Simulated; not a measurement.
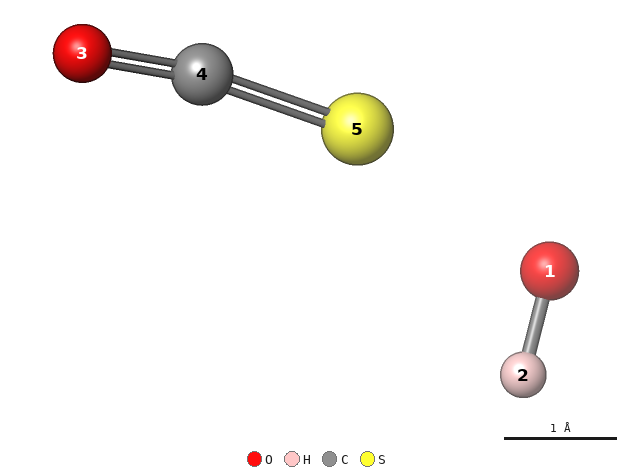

Orthographic view. Depth is shown by fading: the farther an atom, the more it takes the colour of the background. The species has charge −1 and is a spin singlet. The computed structure is the end point of a PBE0-D4/def2-TZVPD optimisation.

List all interatomic distances (Å) as a matrix.

```tsv
atom	O1	H2	O3	C4	S5
O1	0.00				
H2	0.96	0.00			
O3	4.95	5.18	0.00		
C4	3.82	4.14	1.18	0.00	
S5	2.27	2.75	2.76	1.59	0.00
```

Timing: the PBE0-D4/def2-TZVPD relaxation behind this (5 atoms in its input) took 50 s of wall time on 2 threads of Intel Xeon Platinum 8375C. The host was shared, so the time is rough. The program was a development build.
